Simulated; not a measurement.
# Bands of MoSO along high-symmetry lines

A single layer of MoSO with a hexagonal cell, 2.8 Å from its lowest to its highest nuclei; a = 3.000 Å in the plane. The bands below were computed with PBE and spin–orbit coupling (a plane-wave cutoff of 420 eV and 9 × 9 × 1 k-points). Dots are the computed points. Zero is the top of the valence band.

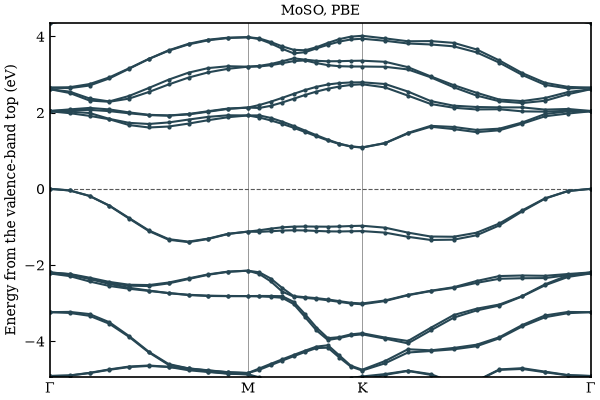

## Exercises

1. Where on the path is the highest filled state?
2. Where is the bottom of the conduction band?
3. Is the gap on this path direct, and how large is it?

## Answers

1. At Γ.
2. At K.
3. Indirect, 1.08 eV; the smallest vertical gap is 2.03 eV.

Gaps from PBE tend to fall short of measured ones, often by a third or more.

Cost of the run (SCF and bands, PBE, spin-orbit, MoSO, 3 atoms, k-mesh 9×9×1, cutoff 420 eV): 17 s of wall time on 4 threads of Arm Neoverse V2, shared host.
